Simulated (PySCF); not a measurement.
# C2H10AsNSi: a tour of settings, part 2 of 2

PySCF 2.14.0. Atoms count from 0.

## (4) NMR shieldings: mPW1PW91/pcSseg-1 in acetonitrile

The job: settings as JSON, then the geometry in Å.

```
{"job": {"kind": "nmr", "xc": "mPW1PW91", "basis": "pcSseg-1", "solvent": "acetonitrile", "pop": false}, "charge": 0, "multiplicity": 1}
C     -2.001184    -0.639294     0.075281
C     -1.640870     0.797919    -0.272228
As     0.014698     1.020181    -1.349023
Si     1.444828    -0.203595     0.020562
N      3.025957     0.182948    -0.556430
H     -2.951898    -0.683931     0.607445
H     -1.236841    -1.090914     0.705686
H     -2.092008    -1.239294    -0.830390
H     -1.516455     1.382965     0.645301
H     -2.469003     1.256399    -0.823986
H     -0.267189    -0.155350    -2.248636
H      1.225186     0.137149     1.449328
H      1.408568    -1.671925    -0.048146
H      3.227966     1.138544    -0.806033
H      3.823833    -0.223812    -0.096299
```

With the program's defaults for keys left out, this is: GIAO mPW1PW91/pcSseg-1 NMR shielding, non-relativistic, IEF-PCM acetonitrile.

What it wrote:

```text
coarse grid: 53944 points
cycle   1  E = -2662.2161372446  dE = -6.307e-01  |g| = 8.016e-01  |ddm| = 3.437e+00
cycle   2  E = -2662.1831463449  dE =  3.299e-02  |g| = 7.634e-01  |ddm| = 9.336e-01
cycle   3  E = -2662.2750904174  dE = -9.194e-02  |g| = 1.499e-01  |ddm| = 6.550e-01
cycle   4  E = -2662.2798311558  dE = -4.741e-03  |g| = 3.099e-02  |ddm| = 1.348e-01
cycle   5  E = -2662.2799592564  dE = -1.281e-04  |g| = 6.859e-03  |ddm| = 2.296e-02
cycle   6  E = -2662.2799695984  dE = -1.034e-05  |g| = 1.568e-03  |ddm| = 8.483e-03
cycle   7  E = -2662.2799702067  dE = -6.083e-07  |g| = 6.033e-04  |ddm| = 1.965e-03
final grid: 112128 points
cycle   8  E = -2662.2800150910  dE = -2.804e-08  |g| = 7.865e-04  |ddm| = 2.467e-03
cycle   9  E = -2662.2800149738  dE =  1.172e-07  |g| = 1.045e-03  |ddm| = 1.408e-03
cycle  10  E = -2662.2800152464  dE = -2.726e-07  |g| = 5.595e-05  |ddm| = 7.898e-04
cycle  11  E = -2662.2800152470  dE = -6.289e-10  |g| = 8.233e-06  |ddm| = 5.593e-05
converged SCF energy = -2662.2800152470

GIAO shielding tensors (ppm)
atom      isotropic    diamagn.    paramagn.     s11        s22        s33       span
  0 C      161.936     248.890     -86.954    144.344    155.922    185.543     41.199
  1 C      168.953     247.933     -78.980    161.287    165.260    180.312     19.025
  2 As    1689.439    2879.614   -1190.175   1482.551   1572.400   2013.366    530.815
  3 Si     375.638     879.353    -503.715    325.699    357.028    444.188    118.490
  4 N      261.380     315.809     -54.430    220.948    256.890    306.301     85.353
  5 H       30.091      28.547       1.545     24.703     26.735     38.836     14.132
  6 H       30.689      31.796      -1.106     25.575     31.017     35.477      9.902
  7 H       30.494      30.688      -0.194     26.148     29.298     36.035      9.887
  8 H       30.210      31.011      -0.801     25.118     28.129     37.382     12.264
  9 H       29.945      29.413       0.532     23.571     28.305     37.958     14.387
 10 H       28.896      31.129      -2.232     22.506     24.716     39.467     16.960
 11 H       26.434      30.439      -4.005     21.816     26.147     31.340      9.524
 12 H       26.453      30.191      -3.738     22.429     25.965     30.965      8.536
 13 H       31.351      30.171       1.180     22.915     29.564     41.574     18.659
 14 H       31.238      28.311       2.927     22.661     26.452     44.601     21.940
```

Wall time 31 s (1 thread of Arm Neoverse N1, shared host); peak memory 0.93 GiB.

Key values: σ C0 161.9, C1 169.0, As2 1689, Si3 375.6, H11 26.44, H10 28.90 ppm (means over like atoms).

## (5) Nuclear shieldings: B3LYP/def2-SVPD

Settings changed since step 4:

```diff
@@ -1,2 +1,2 @@
-{"job": {"kind": "nmr", "xc": "mPW1PW91", "basis": "pcSseg-1", "solvent": "acetonitrile", "pop": false}, "charge": 0, "multiplicity": 1}
+{"job": {"kind": "nmr", "xc": "B3LYP", "basis": "def2-SVPD", "pop": false}, "charge": 0, "multiplicity": 1}
 C     -2.001184    -0.639294     0.075281
```

Level: GIAO B3LYP/def2-SVPD NMR shielding, non-relativistic, gas phase.

What it wrote:

```text
coarse grid: 53944 points
cycle   1  E = -2661.9210613892  dE = -5.639e-01  |g| = 5.493e-01  |ddm| = 4.988e+00
cycle   2  E = -2661.8496657453  dE =  7.140e-02  |g| = 7.713e-01  |ddm| = 1.749e+00
cycle   3  E = -2661.9869331479  dE = -1.373e-01  |g| = 7.834e-02  |ddm| = 9.592e-01
cycle   4  E = -2661.9882664993  dE = -1.333e-03  |g| = 2.358e-02  |ddm| = 1.442e-01
cycle   5  E = -2661.9883859689  dE = -1.195e-04  |g| = 9.088e-03  |ddm| = 3.776e-02
cycle   6  E = -2661.9884068392  dE = -2.087e-05  |g| = 2.381e-03  |ddm| = 1.447e-02
cycle   7  E = -2661.9884084343  dE = -1.595e-06  |g| = 5.558e-04  |ddm| = 3.526e-03
final grid: 112128 points
cycle   8  E = -2661.9884573698  dE = -1.648e-07  |g| = 7.179e-04  |ddm| = 9.960e-03
cycle   9  E = -2661.9884572715  dE =  9.828e-08  |g| = 9.573e-04  |ddm| = 2.110e-03
cycle  10  E = -2661.9884574790  dE = -2.076e-07  |g| = 8.260e-05  |ddm| = 1.143e-03
cycle  11  E = -2661.9884574808  dE = -1.777e-09  |g| = 1.253e-05  |ddm| = 1.130e-04
cycle  12  E = -2661.9884574808  dE = -3.320e-11  |g| = 5.593e-06  |ddm| = 2.158e-05
converged SCF energy = -2661.9884574808

GIAO shielding tensors (ppm)
atom      isotropic    diamagn.    paramagn.     s11        s22        s33       span
  0 C      168.114     244.449     -76.335    151.082    164.597    188.663     37.581
  1 C      171.684     246.884     -75.200    165.261    166.988    182.805     17.544
  2 As    1744.356    2883.805   -1139.449   1552.655   1625.790   2054.625    501.970
  3 Si     429.584     882.186    -452.602    385.302    419.171    484.279     98.977
  4 N      260.176     289.859     -29.683    229.662    255.958    294.908     65.246
  5 H       30.311      23.746       6.565     25.105     27.261     38.567     13.462
  6 H       30.766      38.757      -7.991     25.763     31.269     35.265      9.502
  7 H       30.691      30.552       0.139     26.708     29.595     35.770      9.062
  8 H       30.487      33.212      -2.725     25.918     28.590     36.953     11.035
  9 H       30.255      29.348       0.907     24.362     28.901     37.503     13.140
 10 H       29.065      31.331      -2.266     23.015     25.269     38.910     15.895
 11 H       26.342      33.253      -6.910     21.760     26.154     31.113      9.352
 12 H       26.468      32.002      -5.534     22.616     26.090     30.697      8.082
 13 H       31.944      32.004      -0.060     24.175     30.595     41.061     16.886
 14 H       31.816      31.422       0.394     23.974     27.615     43.860     19.886
```

Run time: 41 s. Hardware: 1 thread of Arm Neoverse N1, shared host; peak memory 0.86 GiB.

In short: σ C0 168.1, C1 171.7, As2 1744, Si3 429.6, H11 26.41, H10 29.06 ppm (means over like atoms).

## (6) Ultraviolet spectrum: OLYP/pcseg-1

Settings changed since step 5:

```diff
@@ -1,2 +1,2 @@
-{"job": {"kind": "nmr", "xc": "B3LYP", "basis": "def2-SVPD", "pop": false}, "charge": 0, "multiplicity": 1}
+{"job": {"kind": "uv", "xc": "OLYP", "basis": "pcseg-1", "nstates": 3, "ntriplets": 5, "tda": true, "scf": {"aux": "def2-universal-jkfit"}}, "charge": 0, "multiplicity": 1}
 C     -2.001184    -0.639294     0.075281
```

Level: TDA OLYP/pcseg-1, vertical, gas phase, core orbitals frozen in the response.

What it wrote:

```text
final grid: 112128 points
cycle   1  E = -2662.5582930167  dE = -6.191e-01  |g| = 5.783e-01  |ddm| = 3.752e+00
cycle   2  E = -2662.3760506022  dE =  1.822e-01  |g| = 1.025e+00  |ddm| = 1.983e+00
cycle   3  E = -2662.6424674796  dE = -2.664e-01  |g| = 9.215e-02  |ddm| = 1.416e+00
cycle   4  E = -2662.6447381201  dE = -2.271e-03  |g| = 3.928e-02  |ddm| = 1.822e-01
cycle   5  E = -2662.6450988525  dE = -3.607e-04  |g| = 1.094e-02  |ddm| = 4.860e-02
cycle   6  E = -2662.6451271201  dE = -2.827e-05  |g| = 5.060e-03  |ddm| = 1.824e-02
cycle   7  E = -2662.6451345065  dE = -7.386e-06  |g| = 8.657e-04  |ddm| = 6.946e-03
cycle   8  E = -2662.6451346805  dE = -1.740e-07  |g| = 2.430e-04  |ddm| = 1.037e-03
cycle   9  E = -2662.6451346978  dE = -1.732e-08  |g| = 6.803e-05  |ddm| = 5.547e-04
cycle  10  E = -2662.6451346995  dE = -1.669e-09  |g| = 1.843e-05  |ddm| = 1.505e-04
cycle  11  E = -2662.6451346996  dE = -1.119e-10  |g| = 9.720e-06  |ddm| = 4.394e-05
converged SCF energy = -2662.6451346996

Static polarisability (au): isotropic 83.548, principal 69.338 82.296 99.010

Singlet excitations
state   eV       nm        f      main configurations
  1   5.2057    238.2   0.00711   H->L 0.83, H-1->L 0.16
  2   5.5770    222.3   0.05536   H-1->L 0.77, H->L 0.12
  3   5.6781    218.4   0.01424   H->L+1 0.83, H-1->L+1 0.11

Triplet excitations (Tamm-Dancoff, eV): 4.8093 5.0769 5.2248 5.5452 6.0230
```

Wall time 29 s (1 thread of Arm Neoverse N1, shared host); peak memory 0.49 GiB.

In short: HOMO -5.58 eV, LUMO -0.51 eV; lowest singlet 5.21 eV.

## (7) Comparing the runs: NMR shifts

Shifts (ppm) of some atoms, chosen among heavy atoms and hydrogens apart, means over like atoms, with basis size and wall time:

| run | C0 | C1 | H11 | H10 | H8 | H13 | Si3 | functions | time |
| --- | --- | --- | --- | --- | --- | --- | --- | --- | --- |
| PBE0/pcSseg-1 | 24.8 | 17.2 | 5.46 | 2.80 | 1.54 | 0.02 | -29.2 | 166 | 45 s |
| mPW1PW91/pcSseg-1 in acetonitrile | 25.1 | 18.0 | 5.30 | 2.84 | 1.66 | 0.45 | -28.0 | 166 | 31 s |
| B3LYP/def2-SVPD | 22.2 | 18.6 | 5.58 | 2.93 | 1.62 | 0.11 | -50.5 | 202 | 41 s |

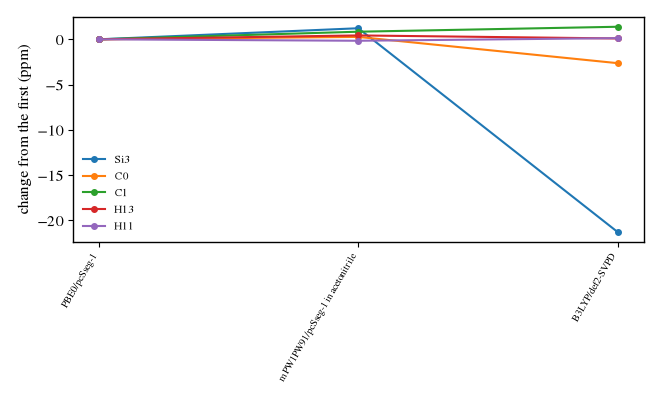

How five of the tabulated atoms move from run to run.

## (8) Run by run: electronic excitations

Excitations and ground-state properties, with basis size and wall time:

| run | lowest singlet (eV) | brightest (eV) | f | gap (eV) | α (Å³) | μ (D) | functions | time |
| --- | --- | --- | --- | --- | --- | --- | --- | --- |
| PBE0/def2-SVPD | 5.68 | 6.72 | 0.210 | 6.77 | 13.93 | 0.86 | 202 | 58 s |
| OLYP/pcseg-1 | 5.21 | 5.58 | 0.055 | 5.07 | 12.38 | 0.81 | 137 | 29 s |

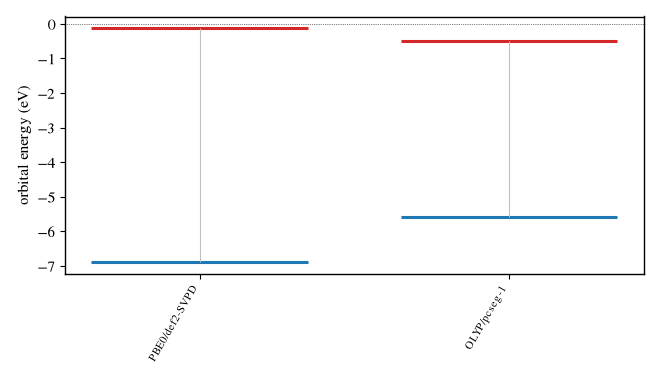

HOMO (blue) and LUMO (red) run by run.

## (9) Outcome

This closing draws on all 2 parts.

| quantity | value |
| --- | --- |
| ¹³C shifts against TMS (PBE0/pcSseg-1) | 24.8, 17.2 ppm |
| ¹H shifts against TMS (PBE0/pcSseg-1, means over atoms taken as alike) | 5.46, 2.80, 1.54, 1.31, 0.02 ppm |
| ⁷⁵As shifts against AsH3 (PBE0/pcSseg-1) | 298 ppm |
| ²⁹Si shifts against TMS (PBE0/pcSseg-1) | -29.2 ppm |
| ¹⁵N shifts against NH3 (PBE0/pcSseg-1) | 6.9 ppm |
| surface potential, least and greatest | -1.30 V and 1.38 V |
| lowest singlet (PBE0/def2-SVPD) | 5.68 eV (218 nm), f = 0.057 |
| brightest single state of those computed | state 5, 6.72 eV, f = 0.210 |
| lowest triplet | 4.92 eV |
| range of the shift of Si3 | -50.5 to -28.0 ppm |
| range of the lowest singlet | 5.21 to 5.68 eV |

Single values in the summary come from the first run of each kind that ended normally (PBE0/pcSseg-1; PBE0/def2-SVPD), which need not be the best level. At PBE0/pcSseg-1: Shielding is most anisotropic at As2 (span 548 ppm, paramagnetic term -1188 ppm). The first singlet state (HOMO→LUMO 0.73, HOMO→LUMO+1 0.20) lies at 5.68 eV and is bright; of the 6 states computed, the strongest absorption comes from state 5 at 6.72 eV. The lowest triplet lies 0.76 eV below the lowest singlet (triplets in Tamm-Dancoff, singlets in full TDDFT). Among the atoms with a shift in every run: Across the 3 runs the shift of Si3 moves most, between -50.5 (B3LYP/def2-SVPD) and -28.0 ppm (mPW1PW91/pcSseg-1 in acetonitrile). The lowest singlet runs from 5.21 eV (OLYP/pcseg-1) to 5.68 eV (PBE0/def2-SVPD), while the orbital gap spans 5.07 to 6.77 eV. The lowest state need not be the same one in every run. The runs solved for a few states only, so the brightest column depends on that window. Spin-orbit coupling is left out, which matters for shieldings and couplings at and beside the heavy atoms.
